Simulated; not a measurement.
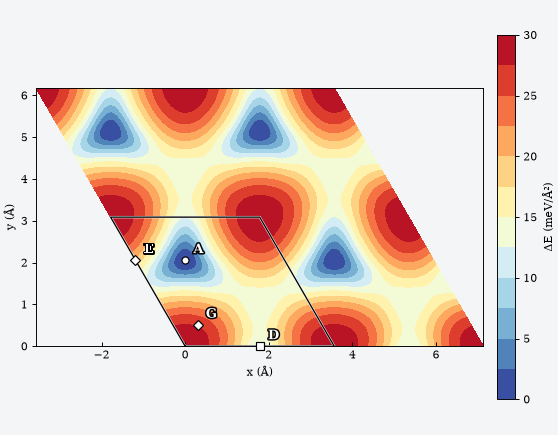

A bilayer of two PtSe₂ sheets of the 1H type, the upper one turned by 180 degrees about the normal (6 atoms in the cell). The upper layer of a bilayer is slid over the lower one; relaxed at each slide: the heights of all atoms; the origin of the map has Se6 above Se2. Places are given modulo a cell vector. The map is drawn in real space over the plane of the slide. Grid: 6 × 6 points; 10 points were computed and 26 follow by symmetry. Energies are in meV/Å², from the lowest grid point. All numbers below come from DFT PBE+D3(BJ), scalar-relativistic, plane waves, PAW. Settings: cutoff 420 eV, k-mesh 9×9×1, gaussian smearing 0.1 eV, no spin polarisation.

The picture shows filled contours, the outline of one cell of the 2 × 2 shown, lettered points. Between grid points the surface is interpolated.

What kind of point is each of A, E: minimum, saddle, maximum or slope?

A: minimum; E: on a slope. (In these two coordinates alone; a stationary point may lie a little off the grid point.)

Rank the lettered points by energy, lowest first.

A (0.0 meV/Å²), D (12.4 meV/Å²), E (19.3 meV/Å²), G (27.1 meV/Å²).

PAW datasets: the set soft_1.

Cost: a run of the calculation behind this (6 atoms in its input) took 47 min of wall time on one thread of Arm Neoverse V1. Command: `dft run input.yaml --threads 1 --pin off --max-ram 3072MiB --backend cpu --events-out ev --progress --plain --runs-dir out`. The host was shared, so the time is rough. The program was a development build.
